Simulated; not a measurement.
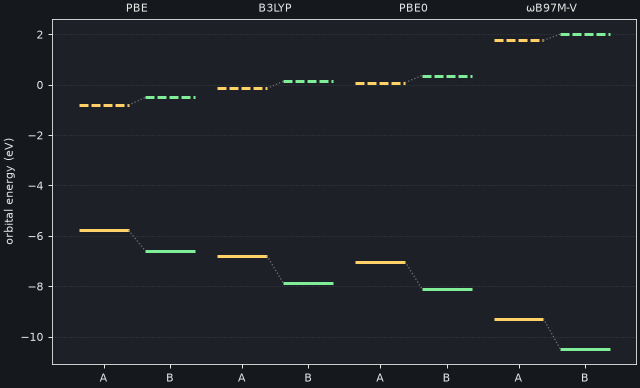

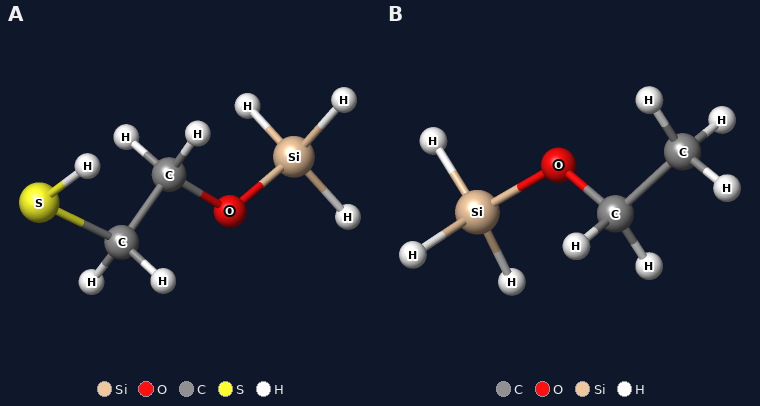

One change: A, C₂H₈OSSi (SMILES [SiH3]OCCS), becomes B, C₂H₈OSi (SMILES CCO[SiH3]). SH on C is replaced by H. HOMO (solid) and LUMO (dashed) computed in def2-TZVPP at PBE0-D4/def2-TZVP geometries, both minima by their frequencies, gas phase. Empty levels above zero depend strongly on the basis.

What does the change do to HOMO and LUMO?

PBE: the HOMO falls by 0.81 eV, the LUMO rises by 0.31 eV, and the separation goes from 4.97 to 6.08 eV. B3LYP: the HOMO falls by 1.10 eV, the LUMO rises by 0.28 eV, and the separation goes from 6.64 to 8.02 eV. PBE0: the HOMO falls by 1.07 eV, the LUMO rises by 0.28 eV, and the separation goes from 7.11 to 8.46 eV. ωB97M-V: the HOMO falls by 1.19 eV, the LUMO rises by 0.24 eV, and the separation goes from 11.04 to 12.47 eV.

Do the functionals agree on the effect?

They agree on the direction for both levels; the HOMO shift lies between −1.19 and −0.81 eV and the LUMO shift between 0.24 and 0.31 eV, while the separations themselves differ by up to 6.4 eV between functionals.

Caveats: one conformer of each flexible molecule.
